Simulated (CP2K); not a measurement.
**CHBrClF (bromochlorofluoromethane) at r2SCAN/def2-SVPD**

Aim: the energy change on altering one bond length of CHBrClF (bromochlorofluoromethane) at r2SCAN/def2-SVPD, from 2 runs. 

Program for the calculation: CP2K 2026.2.

## 1. Starting point

CHBrClF: 5 atoms, total charge 0, spin state singlet. SMILES: `FC(Cl)Br`. Geometry: relaxed at PBE0-D4/def2-TZVP.

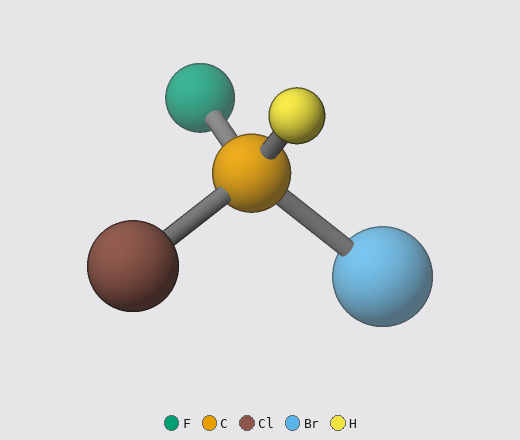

The structure, seen from a chosen angle (fluorine teal, carbon amber, chlorine brown, bromine blue, hydrogen yellow).

## 2. A single-point energy at r2SCAN/def2-SVPD

File gas.inp:

```
&GLOBAL
  PROJECT gas
  RUN_TYPE ENERGY
  PRINT_LEVEL MEDIUM
&END GLOBAL

&FORCE_EVAL
  METHOD Quickstep
  &DFT
    BASIS_SET_FILE_NAME ./def2_svpd.basis
    POTENTIAL_FILE_NAME POTENTIAL
    &QS
      METHOD GAPW
      EPS_DEFAULT 1.0E-10
    &END QS
    ! plane-wave cutoff in Ry
    &MGRID
      CUTOFF 280
      REL_CUTOFF 50
      NGRIDS 4
    &END MGRID
    ! cluster boundary conditions
    &POISSON
      PERIODIC NONE
      POISSON_SOLVER MULTIPOLE
    &END POISSON
    &SCF
      SCF_GUESS ATOMIC
      EPS_SCF 1.0E-06
      MAX_SCF 40
      &OT
        MINIMIZER DIIS
        PRECONDITIONER FULL_ALL
      &END OT
      &OUTER_SCF
        EPS_SCF 1.0E-06
        MAX_SCF 5
      &END OUTER_SCF
    &END SCF
    &XC
      &XC_FUNCTIONAL
        &MGGA_X_R2SCAN
        &END MGGA_X_R2SCAN
        &MGGA_C_R2SCAN
        &END MGGA_C_R2SCAN
      &END XC_FUNCTIONAL
    &END XC
    &PRINT
      &MOMENTS
        PERIODIC F
        REFERENCE COM
        MAX_MOMENT 1
      &END MOMENTS
      &MO_CUBES
        NLUMO 3
        NHOMO -1
        WRITE_CUBE F
      &END MO_CUBES
      &LOWDIN ON
      &END LOWDIN
      &HIRSHFELD OFF
      &END HIRSHFELD
    &END PRINT
  &END DFT
  ! structure
  &SUBSYS
    ! box in angstrom
    &CELL
      ABC 11.3 10.7 11.1
      PERIODIC NONE
    &END CELL
    &COORD
      F     -0.468900     0.166900     1.292700
      C      0.049600     0.103800     0.059700
      Cl     1.396100    -1.018300     0.038800
      Br    -1.333700    -0.411000    -1.190000
      H      0.406800     1.084900    -0.242500
    &END COORD
    &TOPOLOGY
      &CENTER_COORDINATES
      &END CENTER_COORDINATES
    &END TOPOLOGY
    &KIND F
      BASIS_SET def2-SVPD
      POTENTIAL ALL
      LEBEDEV_GRID 194
      RADIAL_GRID 100
    &END KIND
    &KIND C
      BASIS_SET def2-SVPD
      POTENTIAL ALL
      LEBEDEV_GRID 194
      RADIAL_GRID 100
    &END KIND
    &KIND Cl
      BASIS_SET def2-SVPD
      POTENTIAL ALL
      LEBEDEV_GRID 194
      RADIAL_GRID 100
    &END KIND
    &KIND Br
      BASIS_SET def2-SVPD
      POTENTIAL ALL
      LEBEDEV_GRID 194
      RADIAL_GRID 100
    &END KIND
    &KIND H
      BASIS_SET def2-SVPD
      POTENTIAL ALL
      LEBEDEV_GRID 194
      RADIAL_GRID 100
    &END KIND
  &END SUBSYS
&END FORCE_EVAL
```

On the command line:

```sh
$ OMP_NUM_THREADS=1 cp2k.psmp -i gas.inp > gas.out 2>&1
```

Log, cut to the lines that bear on the results:

```text
CP2K| version string:                                       CP2K version 2026.2
[...]
 GLOBAL| Method name                                                        CP2K
[...]
 GLOBAL| Run type                                                         ENERGY
[...]
 DFT| Spin restricted Kohn-Sham (RKS) calculation                            RKS
 DFT| Multiplicity                                                             1
[...]
 DFT| Charge                                                                   0
[...]
 FUNCTIONAL| MGGA_X_R2SCAN:
[...]
 FUNCTIONAL| MGGA_C_R2SCAN:
[...]
 QS| Method:                                                                GAPW
[...]
 QS| Density cutoff [a.u.]:                                                140.0
[...]
 QS| Relative density cutoff [a.u.]:                                        25.0
[...]
                             - Atoms:                                          5
[...]
                             - Spherical basis functions:                    119
[...]
 Number of electrons:                                                         68
[...]
     1 OT DIIS     0.15E+00    2.2     0.51244544     -3053.1017047316 -3.05E+03
[...]
     9 OT DIIS     0.15E+00    2.4     0.00000072     -3172.2470240045  2.08E-08
  *** SCF run converged in     9 steps ***
[...]
  Overlap energy of the core charge distribution:               0.00000110669190
  Self energy of the core charge distribution:              -1025.06127650542976
  Core Hamiltonian energy:                                  -2351.94079644055546
  Hartree energy:                                             221.92801664726011
  Exchange-correlation energy:                                -26.62553047051467
[...]
                     Mulliken Population Analysis
 #  Atom  Element  Kind  Atomic population                           Net charge
       1     F        1          9.369808                             -0.369808
       2     C        2          5.288960                              0.711040
       3     Cl       3         17.352113                             -0.352113
       4     Br       4         35.093734                             -0.093734
       5     H        5          0.895386                              0.104614
 # Total charge                             68.000000                  0.000000
[...]
  Dipole moment [Debye]
    X=  0.4645811E+00 Y=  0.1023561E+01 Z= -0.4246125E+00  Total=      1.2015857
[...]
 WARNING : did not converge in ot_eigensolver
 number of iterations          299  exceeded maximum
 current gradient / target gradient   1.8116694897555712E-004  /    1.0000000000000001E-005
[...]
 HOMO - LUMO gap [eV] :    5.782512
 ENERGY| Total FORCE_EVAL ( QS ) energy [hartree]          -3172.247024004474042
[...]
```

It took 2 min on 1 thread of Arm Neoverse V1, shared host; peak memory 0.83 GiB.

## 3. The distorted shape, same level

File molecule.xyz:

```xyz
5

F     -0.576046    -0.127391     1.383348
C     -0.057546    -0.190491     0.150348
Cl     1.288954    -1.312591     0.129448
Br    -1.440846    -0.705291    -1.099352
H      0.406800     1.084900    -0.242500
```

File run.inp:

```
&FORCE_EVAL
 METHOD Quickstep
 &DFT
  BASIS_SET_FILE_NAME ./def2_svpd.basis
  POTENTIAL_FILE_NAME POTENTIAL
  &QS
   METHOD GAPW
   EPS_DEFAULT 1.0E-10
  &END QS
  ! plane-wave cutoff in Ry
  &MGRID
   CUTOFF 280
   REL_CUTOFF 50
   NGRIDS 4
  &END MGRID
  ! cluster boundary conditions
  &POISSON
   PERIODIC NONE
   POISSON_SOLVER MULTIPOLE
  &END POISSON
  ! SCF settings
  &SCF
   SCF_GUESS ATOMIC
   EPS_SCF 1.0E-07
   MAX_SCF 80
   ADDED_MOS 3
   &DIAGONALIZATION
    ALGORITHM STANDARD
   &END DIAGONALIZATION
   &MIXING
    METHOD DIRECT_P_MIXING
    ALPHA 0.4
   &END MIXING
  &END SCF
  ! exchange and correlation
  &XC
   &XC_FUNCTIONAL
    &MGGA_X_R2SCAN
    &END MGGA_X_R2SCAN
    &MGGA_C_R2SCAN
    &END MGGA_C_R2SCAN
   &END XC_FUNCTIONAL
  &END XC
  ! extra output
  &PRINT
   &MOMENTS
    PERIODIC F
    REFERENCE COM
    MAX_MOMENT 1
   &END MOMENTS
   &MO ON
    ENERGIES T
    OCCUPATION_NUMBERS T
    NDIGITS 6
    &EACH
     QS_SCF 0
    &END EACH
    ADD_LAST NUMERIC
   &END MO
   &LOWDIN ON
   &END LOWDIN
   &HIRSHFELD OFF
   &END HIRSHFELD
   &MO_MOLDEN ON
    NDIGITS 8
   &END MO_MOLDEN
  &END PRINT
 &END DFT
 &SUBSYS
  &CELL
   ABC 11.3 11 11.1
   PERIODIC NONE
  &END CELL
  &TOPOLOGY
   COORD_FILE_NAME molecule.xyz
   COORD_FILE_FORMAT XYZ
   &CENTER_COORDINATES
   &END CENTER_COORDINATES
  &END TOPOLOGY
  &KIND F
   BASIS_SET def2-SVPD
   POTENTIAL ALL
   LEBEDEV_GRID 194
   RADIAL_GRID 100
  &END KIND
  &KIND C
   BASIS_SET def2-SVPD
   POTENTIAL ALL
   LEBEDEV_GRID 194
   RADIAL_GRID 100
  &END KIND
  &KIND Cl
   BASIS_SET def2-SVPD
   POTENTIAL ALL
   LEBEDEV_GRID 194
   RADIAL_GRID 100
  &END KIND
  &KIND Br
   BASIS_SET def2-SVPD
   POTENTIAL ALL
   LEBEDEV_GRID 194
   RADIAL_GRID 100
  &END KIND
  &KIND H
   BASIS_SET def2-SVPD
   POTENTIAL ALL
   LEBEDEV_GRID 194
   RADIAL_GRID 100
  &END KIND
 &END SUBSYS
&END FORCE_EVAL

&GLOBAL
 PROJECT run
 RUN_TYPE ENERGY
 PRINT_LEVEL MEDIUM
&END GLOBAL
```

On the command line:

```sh
$ OMP_NUM_THREADS=1 cp2k.psmp -i run.inp > run.out 2>&1
```

Log, cut to the lines that bear on the results:

```text
CP2K| version string:                                       CP2K version 2026.2
[...]
 GLOBAL| Method name                                                        CP2K
[...]
 GLOBAL| Run type                                                         ENERGY
[...]
 DFT| Spin restricted Kohn-Sham (RKS) calculation                            RKS
 DFT| Multiplicity                                                             1
[...]
 DFT| Charge                                                                   0
[...]
 FUNCTIONAL| MGGA_X_R2SCAN:
[...]
 FUNCTIONAL| MGGA_C_R2SCAN:
[...]
 QS| Method:                                                                GAPW
[...]
 QS| Density cutoff [a.u.]:                                                140.0
[...]
 QS| Relative density cutoff [a.u.]:                                        25.0
[...]
                             - Atoms:                                          5
[...]
                             - Spherical basis functions:                    119
[...]
 Number of electrons:                                                         68
[...]
     1 P_Mix/Diag. 0.40E+00    2.3     0.38535561     -3172.7082895791 -3.17E+03
[...]
    16 DIIS/Diag.  0.50E-07    2.6     0.00000005     -3172.2122136810  5.91E-12
  *** SCF run converged in    16 steps ***
[...]
  Overlap energy of the core charge distribution:               0.00000015737734
  Self energy of the core charge distribution:              -1025.06127650542976
  Core Hamiltonian energy:                                  -2352.18780870799128
  Hartree energy:                                             222.14098099648010
  Exchange-correlation energy:                                -26.53486737977912
[...]
                     Mulliken Population Analysis
 #  Atom  Element  Kind  Atomic population                           Net charge
       1     F        1          9.336260                             -0.336260
       2     C        2          5.640206                              0.359794
       3     Cl       3         17.318624                             -0.318624
       4     Br       4         35.066448                             -0.066448
       5     H        5          0.638462                              0.361538
 # Total charge                             68.000000                  0.000000
[...]
 ENERGY| Total FORCE_EVAL ( QS ) energy [hartree]          -3172.212213681048979
[...]
```

It took 42 s on 1 thread of Arm Neoverse V1, shared host; peak memory 0.9 GiB.

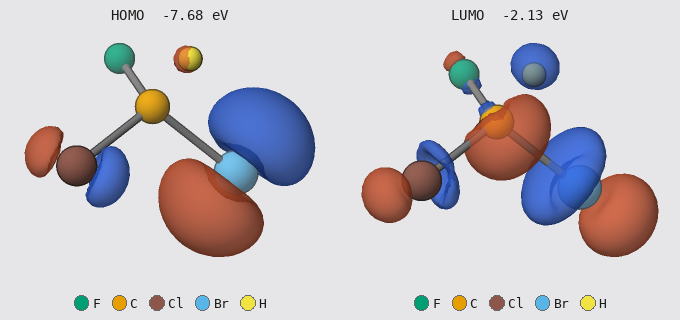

Frontier orbitals of this run, surfaces at ±0.2 Å^-3/2.

## 4. What came out

Level: r2SCAN/def2-SVPD.

| quantity | value |
| --- | --- |
| first shape: total energy | -3172.24702 Eh |
| first shape: dipole moment | 1.20 D |
| first shape: HOMO energy | -7.68 eV |
| first shape: LUMO energy | -1.90 eV |
| first shape: HOMO–LUMO gap | 5.78 eV |
| distorted shape: total energy | -3172.21221 Eh |
| distorted shape: dipole moment | 1.09 D |
| distorted shape: HOMO energy | -7.68 eV |
| distorted shape: LUMO energy | -2.13 eV |
| distorted shape: HOMO–LUMO gap | 5.56 eV |
| energy change with the C2–H5 bond stretched from 1.087 to 1.413 Å | 0.947 eV |

What this shows: With the C2–H5 bond stretched from 1.087 to 1.413 Å the energy rises by 0.95 eV (91.4 kJ/mol). The first shape isn't relaxed at this level, so the change isn't measured from a minimum.
